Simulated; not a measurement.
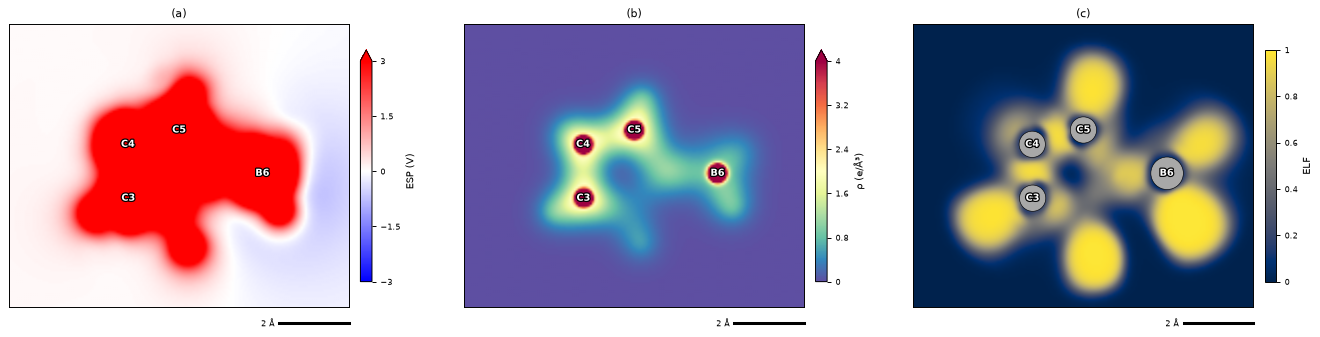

Figure. C5H12B2. (a) molecular electrostatic potential; (b) total electron density; (c) ELF on the plane of atoms C3, C4 and C5. Grey discs cover the atomic cores in the ELF map.

Geometry: PBE-D3(BJ)/def2-SVP.

The calculation used isolated molecule in a Gaussian basis; Kohn-Sham density functional theory, functional PBE0.

Input

```
crystal:
  periodic: [false, false, false]
  atoms:
    - symbol: C
      position_ang: [0.200168, 0.010647, -1.743853]
    - symbol: C
      position_ang: [1.697309, 0.366668, -1.756376]
    - symbol: C
      position_ang: [2.128529, 0.440145, -0.269934]
    - symbol: C
      position_ang: [0.852684, 0.785584, 0.530975]
    - symbol: C
      position_ang: [-0.289835, 0.118933, -0.230379]
    - symbol: B
      position_ang: [-0.570047, -1.374001, -2.464772]
    - symbol: B
      position_ang: [-0.097713, -1.325919, -0.741871]
    - symbol: H
      position_ang: [-1.645002, -1.043213, -2.935685]
    - symbol: H
      position_ang: [0.088950, -2.198822, -3.066254]
    - symbol: H
      position_ang: [-0.433372, 0.683963, -2.343463]
    - symbol: H
      position_ang: [2.300817, -0.362860, -2.331826]
    - symbol: H
      position_ang: [1.824562, 1.353714, -2.246220]
    - symbol: H
      position_ang: [2.943016, 1.172856, -0.103799]
    - symbol: H
      position_ang: [2.515481, -0.545764, 0.055663]
    - symbol: H
      position_ang: [0.694839, 1.885940, 0.557717]
    - symbol: H
      position_ang: [0.922740, 0.446434, 1.585250]
    - symbol: H
      position_ang: [-1.294491, 0.561987, -0.137456]
    - symbol: H
      position_ang: [0.847115, -2.042620, -0.505518]
    - symbol: H
      position_ang: [-1.122719, -1.918754, -1.279742]
basis:
  gaussian:
    orbitals: def2-SVPD
hamiltonian:
  xc: {name: PBE0}
output: {forces: true, orbitals: {seedname: orbitals}}
```

Command:

```sh
dft run input.yaml --threads 2 --pin off --max-ram 5220MiB --events-out events.jsonl --progress --plain --runs-dir runs
```

> What does the map show?

- The section cuts through C and B sites.
- C–C (1.53 Å): ρ is about 1.6 e/Å³ halfway; the ELF peaks at about 0.95 between the atoms (a covalent bond).
- Outside the dense part of the molecule the potential is most negative (−0.7 V) near H9, which lies off the plane.

The run behind this (19 atoms in its input) needed 16 s on 2 threads of Arm Neoverse V1. The host was shared with other jobs. The program was a development build.
